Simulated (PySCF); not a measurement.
**One shape, several levels: doublet [CH5O]2+**

Wanted: a comparison of 6 runs (U-r2SCAN/STO-3G, U-wB97X-V/STO-3G, UB3LYP/STO-3G, UPBE0/STO-3G, USVWN5/STO-3G, UCCSD(T)/STO-3G) of doublet [CH5O]2+. Input form: a Python script.

The calculation is run with PySCF 2.14.0.

2 further runs of the same task are left out: 2 set aside as unsound or not needed.

### 1 The structure to begin with

[CH5O]2+: 7 atoms, total charge +2, spin state doublet. SMILES of the parent species: `C[OH2+]`. The coordinates come from a PBE0-D4/def2-TZVP relaxation. That shape belongs to the parent species and isn't relaxed for this state.

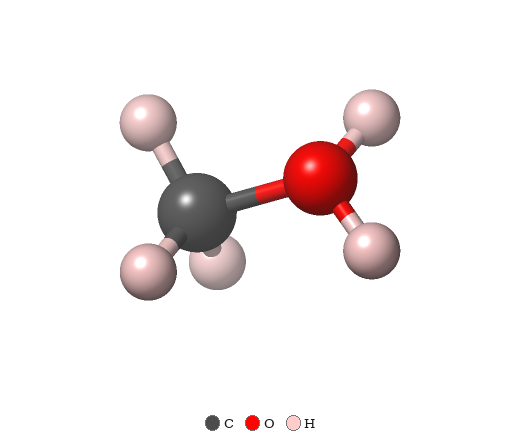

Viewed from a chosen angle; carbon dark grey, oxygen red, hydrogen pink.

### 2 A single-point energy at U-r2SCAN/STO-3G (run 1)

The input, calc.py:

```python
from pyscf import gto, dft

mol = gto.Mole()
mol.atom = '''
C       -0.310200      -0.443600      -0.333100
O        0.309300       0.508700       0.643200
H       -0.013400      -1.429700       0.011600
H       -1.380700      -0.292600      -0.230000
H        0.059900      -0.210100      -1.328200
H        0.058900       1.440400       0.510200
H        1.276200       0.426900       0.726300
'''
mol.charge = 2
mol.spin = 1
mol.basis = 'sto-3g'
mol.max_memory = 1860
mol.verbose = 3
mol.build()

mf = dft.UKS(mol)
mf.xc = 'r2scan'
mf.grids.level = 5
mf.conv_tol = 1e-10
mf.kernel()
if not mf.converged:
    mf = mf.newton().run(mf.mo_coeff, mf.mo_occ)

energy = mf.e_tot
print(f'total energy: {energy:.8f} hartree')
```

On the command line:

```
OMP_NUM_THREADS=1 python calc.py
```

Output:

```text
WARN: HOMO -0.349407363732322 >= LUMO -0.349407363732321

converged SCF energy = -113.769677694899  <S^2> = 0.75232995  2S+1 = 2.0023286
total energy: -113.76967769 hartree
```

It took 7.2 s on 1 thread of Arm Neoverse V1, shared host; peak memory 0.21 GiB.

### 3 A single-point energy at U-wB97X-V/STO-3G (run 2)

The input, job.py:

```python
from pyscf import gto, dft

mol = gto.M(
    atom='''
C   -0.310200  -0.443600  -0.333100
O    0.309300   0.508700   0.643200
H   -0.013400  -1.429700   0.011600
H   -1.380700  -0.292600  -0.230000
H    0.059900  -0.210100  -1.328200
H    0.058900   1.440400   0.510200
H    1.276200   0.426900   0.726300
''',
    verbose=3,
    charge=2,
    basis='sto-3g',
    spin=1,
    max_memory=1860,
)

myscf = dft.UKS(mol)
myscf.xc = 'wb97x-v'
myscf.nlcgrids.level = 1
myscf.grids.level = 5
myscf.conv_tol = 1e-10
myscf.kernel()
if not myscf.converged:
    myscf = myscf.newton().run(myscf.mo_coeff, myscf.mo_occ)

energy = myscf.e_tot
print('Final energy', energy)
```

On the command line:

```
OMP_NUM_THREADS=1 python job.py
```

Output:

```text
converged SCF energy = -113.790244958136  <S^2> = 0.75191206  2S+1 = 2.0019111
Final energy -113.79024495813572
```

Run time: 31 s. Hardware: 1 thread of Arm Neoverse V1, shared host; peak memory 0.19 GiB.

Runs 3 to 5 aren't shown in full; the table further down has their settings and results.

### 4 The energy at UCCSD(T)/STO-3G (run 6)

The input, job.py:

```python
from pyscf import gto, scf, cc

mol = gto.M(
    atom=[
    ('C', (-0.310200, -0.443600, -0.333100)),
    ('O', (0.309300, 0.508700, 0.643200)),
    ('H', (-0.013400, -1.429700, 0.011600)),
    ('H', (-1.380700, -0.292600, -0.230000)),
    ('H', (0.059900, -0.210100, -1.328200)),
    ('H', (0.058900, 1.440400, 0.510200)),
    ('H', (1.276200, 0.426900, 0.726300)),
],
    max_memory=1860,
    basis='sto-3g',
    charge=2,
    spin=1,
    verbose=3,
)

mf = scf.UHF(mol)
mf.conv_tol = 1e-10
mf.kernel()
if not mf.converged:
    mf = mf.newton().run(mf.mo_coeff, mf.mo_occ)

mycc = cc.CCSD(mf, frozen=2)
mycc.kernel()
e_t = mycc.ccsd_t()
e_tot = mycc.e_tot + e_t
print(f'total energy: {e_tot:.8f} hartree')
```

On the command line:

```
OMP_NUM_THREADS=1 python job.py
```

Output:

```text
converged SCF energy = -113.206262243532  <S^2> = 0.75974596  2S+1 = 2.0097223
E(UCCSD) = -113.3346931400366  E_corr = -0.1284308965049438
UCCSD(T) correction = -0.00176866621125577
total energy: -113.33646181 hartree
```

Wall time 0.97 s (1 thread of Arm Neoverse V1, shared host); peak memory 0.1 GiB.

### 5 The series

```
run             level  nlc grid  integration grid  energy (Eh)  HOMO energy (eV)  LUMO energy (eV)   ⟨S²⟩  wall time
  1   U-r2SCAN/STO-3G         –                 5  -113.769678            -25.95            -24.47  0.752      7.2 s
  2  U-wB97X-V/STO-3G         1                 5  -113.790245            -29.72            -21.22  0.752       31 s
  3     UB3LYP/STO-3G         –                 5  -113.815066            -26.91            -23.78  0.752      5.1 s
  4      UPBE0/STO-3G         –                 5  -113.701277            -27.13            -23.50  0.752      4.8 s
  5     USVWN5/STO-3G         –                 5  -112.882251            -25.40            -24.52  0.751      3.3 s
  6   UCCSD(T)/STO-3G         –                 –  -113.336462            -30.22            -17.36  0.760     0.97 s
```

### 6 Summary of results

| quantity | value |
| --- | --- |
| run 6: total energy | -113.33646 Eh |
| run 6: HOMO energy (Hartree–Fock orbitals) (highest over α and β) | -30.22 eV |
| run 6: LUMO energy (Hartree–Fock orbitals) (lowest over α and β) | -17.36 eV |
| run 6: correlation energy (2 core orbitals frozen) | -130.2 mEh |
| run 6: (T) correction | -1.77 mEh |
| run 6: ⟨S²⟩ of the reference determinant | 0.760 |
| run 6: T1 diagnostic | 0.052 |

Totals of different functionals can't be ranked against each other. In runs 1, 2, 3, 4, 5, 6 the basis is minimal, so the values are rough. All runs together took 52 s, the longest 31 s.
